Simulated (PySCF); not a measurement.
**NMR shielding calculation of C3H9As**

- system: C3H9As, SMILES CCC[AsH2]
- method: GIAO OPBE/aug-pcSseg-1 NMR shielding, non-relativistic, gas phase (PySCF 2.14.0)

The run did not end well. The geometry comes from this level: GFN2-xTB.

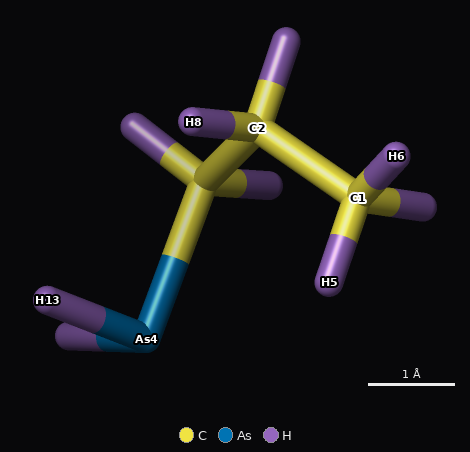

The structure as given in the input (stick view, seen at a tilt; atoms are numbered from 1 in the order of the input). Bond lengths as drawn: As–C 1.99 Å, As–H 1.50 Å, C–C 1.52 Å and C–H 1.09 Å.

Input:
```
{"job": {"kind": "nmr", "xc": "OPBE", "basis": "aug-pcSseg-1", "pop": true, "scf": {"max_cycle": 5}}, "charge": 0, "multiplicity": 1}
C     -1.459784     0.102420    -1.004223
C     -0.750993    -0.308762     0.278831
C      0.731103    -0.586295     0.054096
As     1.724172     0.986504    -0.657418
H     -1.034900     1.034398    -1.383929
H     -2.521914     0.255923    -0.825493
H     -1.343671    -0.664844    -1.768167
H     -0.861134     0.488192     1.021124
H     -1.229895    -1.205073     0.684995
H      0.842376    -1.402535    -0.667164
H      1.190412    -0.910849     0.991672
H      3.063995     0.453445    -0.234571
H      1.645845     1.757963     0.631270
```

The first line tells a small driver script what to run in PySCF; the rest is the geometry in Å.

Run as:
```bash
OMP_NUM_THREADS=1 python <driver script> task.json out
```

Log:
```
final grid: 95048 points
cycle   1  E = -2355.8846497106  dE = -7.922e-01  |g| = 7.782e-01  |ddm| = 5.252e+00
cycle   2  E = -2355.7761224241  dE =  1.085e-01  |g| = 8.844e-01  |ddm| = 2.062e+00
cycle   3  E = -2355.9376088960  dE = -1.615e-01  |g| = 2.538e-01  |ddm| = 1.738e+00
cycle   4  E = -2355.9552921264  dE = -1.768e-02  |g| = 6.560e-02  |ddm| = 5.446e-01
cycle   5  E = -2355.9562474990  dE = -9.554e-04  |g| = 2.053e-02  |ddm| = 1.212e-01
SCF not converged, last energy = -2355.9562474990
```

What the run reported:

| quantity | value |
| --- | --- |
| outcome | not converged |
| total energy | −2355.956247 hartree |
| HOMO | −6.07 eV |
| LUMO | −0.80 eV |
| dipole moment | 1.13 D |
| hardware | 1 CPU thread, shared host |
| wall time | 12 s |
| peak memory | 0.8 GiB |

Diagnosis:

Some settings of this run were drawn to be unusual or wrong. The run did not converge. At least one of its steps failed, so the values that rest on that step are not results. Spin–orbit coupling is left out, which matters for the heavy atoms.

Hardware used: one thread of Arm Neoverse V1. The machine was shared with other jobs.
